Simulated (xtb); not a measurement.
# C2H3FGeO (SMILES FC=[C]1[O][GeH2]1) at GFN2-xTB

What is the vertical ionisation energy of C2H3FGeO at GFN2-xTB? 

The results are computed with xtb 6.7.1.

4 further runs of the same task are left out: 4 set aside as unsound or not needed.

## Step 1: The molecule

The species is C2H3FGeO (8 atoms), meant as a singlet with charge 0. As SMILES, `FC=[C]1[O][GeH2]1`. The shape was relaxed beforehand at GFN2-xTB.

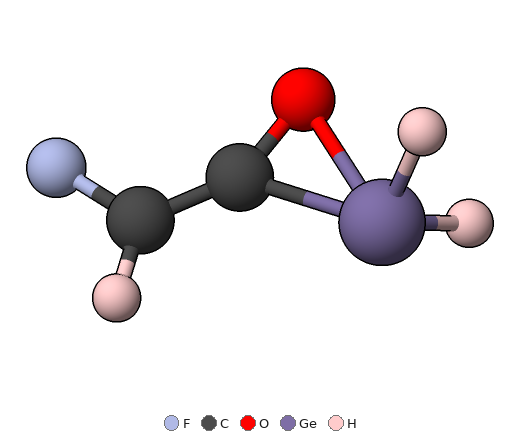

The structure, seen from a chosen angle (fluorine light blue, carbon dark grey, oxygen red, germanium purple, hydrogen pink).

## Step 2: Energy and gradient at GFN2-xTB

File start.xyz:

```xyz
8

F      1.349950     0.242040     2.332260
C      0.436140     0.592000     1.392970
C      0.287580    -0.102360     0.288180
O      0.640490    -1.079900    -0.413890
Ge    -0.870210     0.026060    -1.298860
H     -0.126800     1.471610     1.653050
H     -1.632480    -1.287190    -1.461410
H      0.007440     0.080550    -2.547990
```

Started as:

```
$ xtb --gfn 2 --grad --json -- start.xyz | tee xtb.out
```

Output, shortened:

```text
* xtb version 6.7.1
[...]
          :  # basis functions                  29          :
[...]
          :  # electrons                        28          :
[...]
          :  Hamiltonian                  GFN2-xTB          :
[...]
          :  net charge                          0          :
          :  unpaired electrons                  0          :
[...]
   *** convergence criteria satisfied after 12 iterations ***
[...]
         ::                     SUMMARY                     ::
         :::::::::::::::::::::::::::::::::::::::::::::::::::::
         :: total energy             -16.466296571724 Eh    ::
         :: gradient norm              0.000450016586 Eh/a0 ::
         :: HOMO-LUMO gap              2.660406232502 eV    ::
         ::.................................................::
         :: SCC energy               -16.591799684656 Eh    ::
         :: -> isotropic ES            0.023030318075 Eh    ::
         :: -> anisotropic ES         -0.000040995935 Eh    ::
         :: -> anisotropic XC         -0.002725854252 Eh    ::
         :: -> dispersion             -0.004146385197 Eh    ::
         :: repulsion energy           0.125503112932 Eh    ::
         :: add. restraining           0.000000000000 Eh    ::
         :: total charge              -0.000000000000 e     ::
         :::::::::::::::::::::::::::::::::::::::::::::::::::::
[...]
        14        2.0000           -0.4019685             -10.9381 (HOMO)
        15                         -0.3042004              -8.2777 (LUMO)
[...]
     #   Z          covCN         q      C6AA      α(0)
     1   9 F        0.786    -0.209    11.327     3.975
     2   6 C        2.695     0.056    26.730     8.462
     3   6 C        2.726     0.166    24.403     8.087
     4   8 O        1.521    -0.293    18.988     5.877
     5  32 Ge       3.420     0.174   173.986    23.973
     6   1 H        0.926     0.070     2.080     2.255
     7   1 H        0.931     0.018     2.767     2.601
     8   1 H        0.931     0.018     2.764     2.600
[...]
     #   Z sym  total        # sym  WBO       # sym  WBO       # sym  WBO
 ---------------------------------------------------------------------------
     1   9 F    1.091 --     2 C    0.945
     2   6 C    3.847 --     3 C    1.720     6 H    0.950     1 F    0.945
                             4 O    0.186
     3   6 C    3.937 --     2 C    1.720     4 O    1.400     5 Ge   0.562
     4   8 O    2.345 --     3 C    1.400     5 Ge   0.702     2 C    0.186
     5  32 Ge   2.991 --     7 H    0.826     8 H    0.826     4 O    0.702
                             3 C    0.562
     6   1 H    0.995 --     2 C    0.950
     7   1 H    1.000 --     5 Ge   0.826
     8   1 H    1.000 --     5 Ge   0.826
 ---------------------------------------------------------------------------
[...]
molecular dipole:
                 x           y           z       tot (Debye)
 q only:       -1.110       0.697      -0.797
   full:       -1.059       0.795      -0.596       3.691
molecular quadrupole (traceless):
[...]
          | TOTAL ENERGY              -16.466296571724 Eh   |
          | GRADIENT NORM               0.000450016586 Eh/α |
          | HOMO-LUMO GAP               2.660406232502 eV   |
           -------------------------------------------------
[...]
```

Standard error:

```text
normal termination of xtb
```

Wall time 0.034 s (1 thread of Intel Xeon 6975P-C (Granite Rapids), shared host).

## Step 3: The doublet cation: a single-point energy at GFN2-xTB

File geo.gen:

```
8 C
 F C O Ge H
   1  1      1.34995000      0.24204000      2.33226000
   2  2      0.43614000      0.59200000      1.39297000
   3  2      0.28758000     -0.10236000      0.28818000
   4  3      0.64049000     -1.07990000     -0.41389000
   5  4     -0.87021000      0.02606000     -1.29886000
   6  5     -0.12680000      1.47161000      1.65305000
   7  5     -1.63248000     -1.28719000     -1.46141000
   8  5      0.00744000      0.08055000     -2.54799000
```

Started as:

```
$ xtb geo.gen --gfn 2 --scc --json --chrg 1 -u 1 > xtb.out 2> xtb.err
```

Output, shortened:

```text
* xtb version 6.7.1
[...]
          :  # basis functions                  29          :
[...]
          :  # electrons                        27          :
[...]
          :  Hamiltonian                  GFN2-xTB          :
[...]
          :  net charge                          1          :
          :  unpaired electrons                  1          :
[...]
   *** convergence criteria satisfied after 20 iterations ***
[...]
         ::                     SUMMARY                     ::
         :::::::::::::::::::::::::::::::::::::::::::::::::::::
         :: total energy             -15.937928753158 Eh    ::
         :: gradient norm              0.109010725415 Eh/a0 ::
         :: HOMO-LUMO gap              3.158151227646 eV    ::
         ::.................................................::
         :: SCC energy               -16.063431866090 Eh    ::
         :: -> isotropic ES            0.117282935433 Eh    ::
         :: -> anisotropic ES         -0.003181353929 Eh    ::
         :: -> anisotropic XC         -0.000029875951 Eh    ::
         :: -> dispersion             -0.003472152207 Eh    ::
         :: repulsion energy           0.125503112932 Eh    ::
         :: add. restraining           0.000000000000 Eh    ::
         :: total charge               1.000000000000 e     ::
         :::::::::::::::::::::::::::::::::::::::::::::::::::::
[...]
        14        1.1224           -0.6506180             -17.7042 (HOMO)
        15                         -0.5345581             -14.5461 (LUMO)
[...]
     #   Z          covCN         q      C6AA      α(0)
     1   9 F        0.786    -0.029     9.610     3.662
     2   6 C        2.695     0.148    24.765     8.145
     3   6 C        2.726     0.213    23.496     7.935
     4   8 O        1.521    -0.117    16.181     5.426
     5  32 Ge       3.420     0.268   171.940    23.832
     6   1 H        0.926     0.184     1.186     1.703
     7   1 H        0.931     0.167     1.284     1.772
     8   1 H        0.931     0.167     1.283     1.771
[...]
          | TOTAL ENERGY              -15.937928753158 Eh   |
          | GRADIENT NORM               0.109010725415 Eh/α |
          | HOMO-LUMO GAP               3.158151227646 eV   |
           -------------------------------------------------
[...]
```

Standard error:

```text
normal termination of xtb
```

Run time: 0.034 s. Hardware: 1 thread of Intel Xeon 6975P-C (Granite Rapids), shared host.

## Step 4: Summary of results

At GFN2-xTB:

| quantity | value |
| --- | --- |
| singlet C2H3FGeO: total energy | -16.46630 Eh |
| singlet C2H3FGeO: dipole moment | 3.69 D |
| singlet C2H3FGeO: HOMO energy | -10.94 eV |
| singlet C2H3FGeO: LUMO energy | -8.28 eV |
| singlet C2H3FGeO: HOMO–LUMO gap | 2.66 eV |
| singlet C2H3FGeO: dispersion energy | -10.89 kJ/mol |
| singlet C2H3FGeO: largest force on an atom | 0.012 eV/Å |
| singlet C2H3FGeO: mean polarisability (D4 model) | 57.8 bohr³ |
| doublet cation: total energy | -15.93793 Eh |
| doublet cation: HOMO energy (partly filled) | -17.70 eV |
| doublet cation: LUMO energy | -14.55 eV |
| doublet cation: dispersion energy | -9.12 kJ/mol |
| doublet cation: mean polarisability (D4 model) | 54.2 bohr³ |
| vertical ionisation energy (to the doublet cation) | 14.378 eV |

The vertical ionisation energy comes to 14.38 eV (332 kcal/mol). xTB total energies overstate such differences by several eV unless an empirical shift is taken off; none is applied here. Mulliken charges (singlet C2H3FGeO) run from -0.29 on O4 to +0.17 on Ge5. Mulliken charges (doublet cation) run from -0.12 on O4 to +0.27 on Ge5.
